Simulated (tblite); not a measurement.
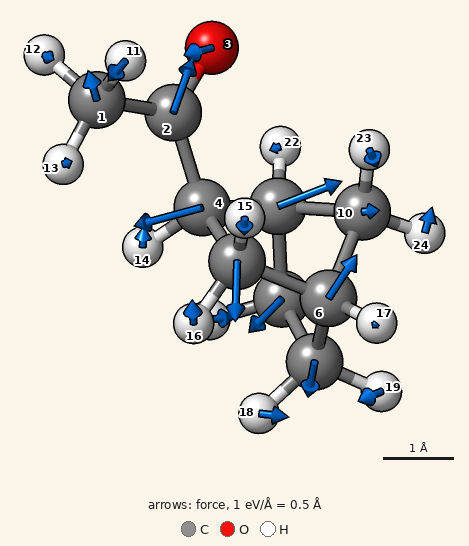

Starting geometry of C9H14O with the computed forces as blue arrows. A ball-and-stick model, seen from a free direction.

The calculation used GFN2-xTB geometry optimisation, gas phase in tblite. 

> Is this structure relaxed? If not, where do the atoms go?

It isn't relaxed: the largest force vector, on a C atom, is 2.35 eV/Å. The final displacements have little in common with the starting forces (cosine between the two patterns 0.21). An H atom moves most after the best rigid fit: 0.71 Å. Largest moves by element: H 0.71 Å, O 0.69 Å, C 0.25 Å. Some distances before and after: C–C 1.496 → 1.553 Å, C–C 1.486 → 1.532 Å, C–C 1.472 → 1.515 Å, C–C 1.501 → 1.537 Å. Among the angles between lasting bonds that change: C–C–H 105.5° → 113.2°, C–C–H 105.1° → 112.4°, H–C–H 114.5° → 107.8°. Among other motions, torsion angles change about C–C by about 50°. After 109 geometry steps the energy has fallen by 15.7 kcal/mol. The run took 0.92 s on 1 thread of Arm Neoverse V1, with other jobs on the host.
